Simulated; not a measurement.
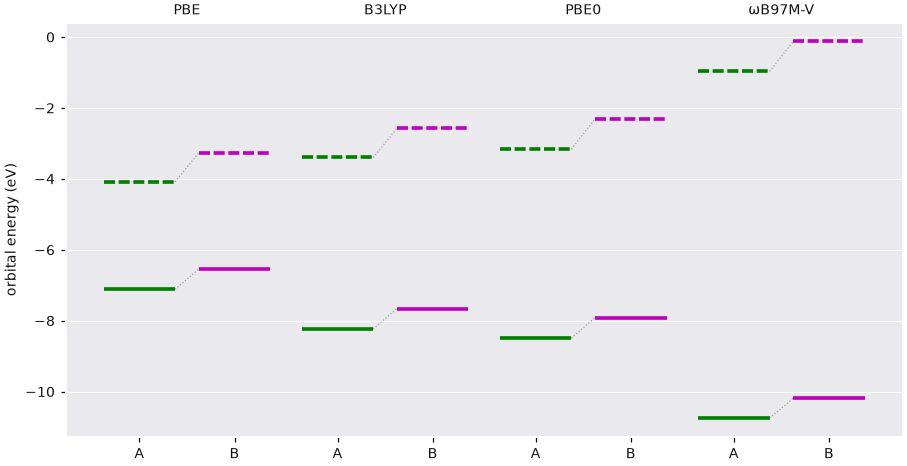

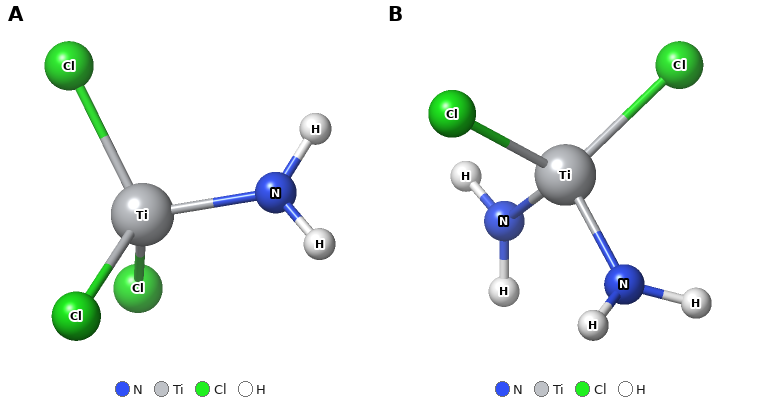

One change: A, TiNH₂Cl₃ (SMILES [NH2][Ti]([Cl])([Cl])[Cl]), becomes B, TiN₂H₄Cl₂ (SMILES [NH2][Ti]([NH2])([Cl])[Cl]). Cl on Ti is replaced by NH₂. HOMO (solid) and LUMO (dashed) computed in def2-TZVPP at PBE0-D4/def2-TZVP geometries, both minima by their frequencies, gas phase.

> What does the change do to HOMO and LUMO?

PBE: the HOMO rises by 0.57 eV, the LUMO rises by 0.82 eV, and the separation goes from 3.03 to 3.28 eV. B3LYP: the HOMO rises by 0.57 eV, the LUMO rises by 0.83 eV, and the separation goes from 4.84 to 5.09 eV. PBE0: the HOMO rises by 0.59 eV, the LUMO rises by 0.85 eV, and the separation goes from 5.34 to 5.60 eV. ωB97M-V: the HOMO rises by 0.56 eV, the LUMO rises by 0.84 eV, and the separation goes from 9.78 to 10.06 eV.

> Do the functionals agree on the effect?

They agree on the direction for both levels; the HOMO shift lies between 0.56 and 0.59 eV and the LUMO shift between 0.82 and 0.85 eV, while the separations themselves differ by up to 6.8 eV between functionals.
